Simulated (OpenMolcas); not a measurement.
**GaF: excited-state calculation (part 1 of 3)**

System: GaF.
Method: MC-PDFT (ftLSDA)/ANO-S-VDZP (OpenMolcas 26.06).

The geometry comes from this level: PBE0-D4/def2-TZVP.

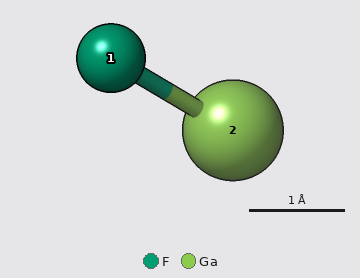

Figure 1. The structure (ball-and-stick view, seen at an oblique angle; atoms are numbered from 1 in the order of the input). Sticks mark near contacts. Bond lengths as drawn: F–Ga 1.79 Å.

**Input file**
```
&GATEWAY
XBAS
F.ANO-S-VDZP
Ga.ANO-S-VDZP
End of Basis
ZMAT
F1
Ga2 1 1.78655
End of ZMAT
RICD
&SEWARD
&RASSCF
FileOrb = $CurrDir/step2.RasOrb
Spin = 1
Nactel = 8 0 0
Inactive = 16
Ras2 = 8
CIRoot = 3 3 1
OrbListing = NoCore
&MCPDFT
KSDFT = FT:LSDA
Lambda = 0.25
```

Launch command:
```bash
export MOLCAS_MEM=1860
pymolcas step14.inp > step14.log
```

**The program's output**
```
--- Start Module: gateway ---

                                              &GATEWAY

                       available to each process: 1.9 GB of memory, 1 thread

++    Symmetry information:
      ---------------------

                    Character Table for C1

                             E
                    a        1  x, y, xy, Rz, z, xz, Ry, yz, Rx, I
--

++    Basis set information:
      ----------------------

      Basis set label: F.ANO-S...3S2P1D.

      Electronic valence basis set:
      ------------------
      Associated Effective Charge   9.000000 au
      Associated Actual Charge      9.000000 au
      Nuclear Model: Point charge

      Shell  nPrim  nBasis  Cartesian Spherical Contaminant
         s      10       3        X
         p       6       2        X
         d       3       1                 X

      Basis set label: GA.ANO-S...5S4P2D.

      Electronic valence basis set:
      ------------------
      Associated Effective Charge  31.000000 au
      Associated Actual Charge     31.000000 au
      Nuclear Model: Point charge

      Shell  nPrim  nBasis  Cartesian Spherical Contaminant
         s      17       5        X
         p      15       4        X
         d       9       2                 X
--

++    Molecular structure info:
      -------------------------

                    ************************************************
                    **** Cartesian Coordinates / bohr, angstrom ****
                    ************************************************

     Center  Label                x              y              z                     x              y              z
        1      F1               0.000000       0.000000       0.000000              0.000000       0.000000       0.000000
        2      GA2              0.000000       0.000000       3.376090              0.000000       0.000000       1.786550
--

            Nuclear Potential Energy             82.63997187 au

--- Stop Module: gateway /rc=_RC_ALL_IS_WELL_ ---
--- Module gateway spent 1 second ---

--- Start Module: seward ---

                                              &SEWARD

                       available to each process: 1.9 GB of memory, 1 thread

               SEWARD will generate:
                  Multipole Moment integrals up to order  2
                  Kinetic Energy integrals
                  Nuclear Attraction integrals (point charge)
                  One-Electron Hamiltonian integrals
                  Velocity integrals
                  Orbital angular momentum around (  0.0000   0.0000   2.6466 )
                  Velocity quadrupole around (  0.0000   0.0000   2.6466 )
                  RI decomposed two-electron repulsion integrals stored Cholesky style
                   - acCD auxiliary basis
                   - CD Threshold:   1.00E-04

                   Integrals are discarded if absolute value <: 1.00E-14
                   Integral cutoff threshold is set to       <: 1.00E-16

            Nuclear Potential Energy             82.63997187 au

      Basis set specifications :
      Symmetry species         a
      Basis functions           41

--- Stop Module: seward /rc=_RC_ALL_IS_WELL_ ---

--- Start Module: rasscf ---

                                              &RASSCF

                       available to each process: 1.9 GB of memory, 1 thread

      Header of the ONEINT file:
      --------------------------

      OrdInt status: non-squared

      Cartesian coordinates in angstrom:
      -----------------------------------------------------
      No.  Label        X            Y            Z
      -----------------------------------------------------
       1   F1         0.00000000   0.00000000   0.00000000
       2   GA2        0.00000000   0.00000000   1.78655000
      -----------------------------------------------------
      Nuclear repulsion energy =   82.63997187

++    Wave function specifications:
      -----------------------------

      Number of closed shell electrons          32
      Number of electrons in active shells       8
      Max number of holes in RAS1 space          0
      Max nr of electrons in RAS3 space          0
      Number of inactive orbitals               16
      Number of active orbitals                  8
      Number of secondary orbitals              17
      Spin quantum number                      0.0
      State symmetry                             1
--

++    Orbital specifications:
      -----------------------

      Symmetry species                           1
                                                 a
      Frozen orbitals                            0
      Inactive orbitals                         16
      Active orbitals                            8
      RAS1 orbitals                              0
      RAS2 orbitals                              8
      RAS3 orbitals                              0
      Secondary orbitals                        17
      Deleted orbitals                           0
      Number of basis functions                 41
--

++    CI expansion specifications:
      ----------------------------

      Number of CSFs                          1764
      Number of spin combinations             2485
      Number of determinants                  4900
      Number of root(s) required                 3
      Root chosen for geometry opt.              3
      CI roots used                              1     2     3
      weights                                0.333 0.333 0.333
      highest root included in the CI            3
      max. size of the explicit Hamiltonian    200
--

++    Optimization specifications:
      ----------------------------

      RASSCF algorithm: LK RI/DF
      Maximum number of macro iterations       200
      Maximum number of SX iterations          100
      Threshold for RASSCF energy            1.000E-08
      Threshold for max MO rotation          1.000E-01
      Threshold for max BLB element          1.000E-04
      Level shift parameter                  5.000E-01
      Make Quasi-Newton update
--

      The MO-coefficients are taken from the file:
      step2.RasOrb
      Title: RASSCF average (pseudo-natural) orbitals

      Total molecular charge    0.00

      ************************************************************************************************************************
      *                                            Wave function control section                                             *
      ************************************************************************************************************************

                                         RASSCF iterations: Energy and convergence statistics
                                         ----------------------------------------------------

          iter iter root      energy       change     param      element    value   shift minimum  type update hh:mm:ss
 Nr of preliminary CI iterations:   5
      Total energies have been shifted. Add                -2000.00 au
        1   1    5    0   -22.71667977    0.00E+00  -2.79E-04   19  35 1 -1.60E-04*  0.26   0.00    SX    NO    0:00:00
        2   1    5    0   -22.71667991   -1.45E-07*  1.13E-04   22  35 1  3.59E-05   0.26   0.00    SX    NO    0:00:00
        3   2    5    0   -22.71668434   -4.42E-06* -1.88E-04   20  34 1  6.04E-05   0.26   0.00    SX    NO    0:00:00
        4   6    5    0   -22.71668692   -2.58E-06* -1.34E-04   18  33 1 -7.25E-05   0.26   0.00    SX    NO    0:00:00
        5   3    4    0   -22.71668696   -3.83E-08*  1.39E-04   19  35 1  3.52E-05   0.26   1.66    QN   YES    0:00:00
        6   3    4    0   -22.71668697   -1.42E-08*  3.49E-05   11  36 1  1.90E-05   0.26   1.05    QN   YES    0:00:00
        7   1    4    0   -22.71668697   -9.70E-10   4.57E-05   11  36 1 -1.30E-05   0.26   2.50    QN   YES    0:00:00
      Convergence after  7 iterations
        8   1    4    0   -22.71668697   -7.91E-10   4.57E-05   19  35 1 -4.85E-06   0.26   2.50    QN   YES    0:00:00

      ************************************************************************************************************************
                                                      Wave function printout:
                       occupation of active orbitals, and spin coupling of open shells (u,d: Spin up or down)
      ************************************************************************************************************************

      Note: transformation to natural orbitals
      has been made, which may change the order of the CSFs.

      printout of CI-coefficients larger than  0.05 for root  1
      energy=   -2022.860071
      conf/sym  11111111     Coeff  Weight
             1  22220000  -0.97325 0.94722
            18  22202000   0.08255 0.00681
            20  22200200   0.07280 0.00530
            48  u22d2000  -0.05122 0.00262
            97  20220002   0.05474 0.00300
           113  02220020   0.05440 0.00296

      printout of CI-coefficients larger than  0.05 for root  2
      energy=   -2022.649511
      conf/sym  11111111     Coeff  Weight
             2  222ud000   0.97581 0.95220
            51  u22du0d0  -0.08104 0.00657
           291  202ud002  -0.05212 0.00272
           320  022ud020  -0.06423 0.00413

      printout of CI-coefficients larger than  0.05 for root  3
      energy=   -2022.640479
      conf/sym  11111111     Coeff  Weight
             3  222u0d00  -0.97604 0.95265
            52  u22d0ud0   0.08628 0.00744
            80  u2d20200  -0.06028 0.00363
           112  02220ud0   0.05074 0.00257
           132  u22u0dd0  -0.05152 0.00265
           292  202u0d02   0.05341 0.00285
           321  022u0d20   0.06555 0.00430

      Natural orbitals and occupation numbers for root  1
      sym 1:   1.975626   1.973938   1.988155   1.956917   0.034410   0.028355   0.030246   0.012352

      Natural orbitals and occupation numbers for root  2
      sym 1:   1.954981   1.977463   1.987394   1.008455   1.003343   0.016569   0.033366   0.018429

      Natural orbitals and occupation numbers for root  3
      sym 1:   1.953546   1.974225   1.991417   1.008516   0.003552   1.007608   0.034733   0.026404

      ************************************************************************************************************************
      *                                                    Final results                                                     *
      ************************************************************************************************************************

++    Final optimization conditions:
      ------------------------------

      Average CI energy                           -2022.71668697
      RASSCF energy for state  3                  -2022.64047915
      Super-CI energy                                -0.00000000
      RASSCF energy change                            0.00000000
      Max change in MO coefficients              -4.458E-05
      Max non-diagonal density matrix element     4.575E-05
      Maximum BLB matrix element                 -4.852E-06
      (orbital pair  19,  35 in symmetry   1)
      Norm of electronic gradient            8.595E-02
--

      Final state energy(ies):
      ------------------------

::    RASSCF root number  1 Total energy:  -2022.86007117
::    RASSCF root number  2 Total energy:  -2022.64951061
::    RASSCF root number  3 Total energy:  -2022.64047915

++    Molecular orbitals:
      -------------------

      Pseudonatural active orbitals and approximate occupation numbers

      Molecular orbitals for symmetry species 1: a

      Orbital                 1         2         3         4         5         6         7         8         9        10
      Energy          -378.8666  -48.2175  -42.5456  -42.5456  -42.5441  -26.3104   -6.4475   -4.5386   -4.5384   -4.5376
      Occ. No.           2.0000    2.0000    2.0000    2.0000    2.0000    2.0000    2.0000    2.0000    2.0000    2.0000
```

Time and hardware: the OpenMolcas run behind this (2 atoms in its input) took 5.4 s of wall time on one thread of Arm Neoverse V1. The host was shared with other jobs, which can slow a run.
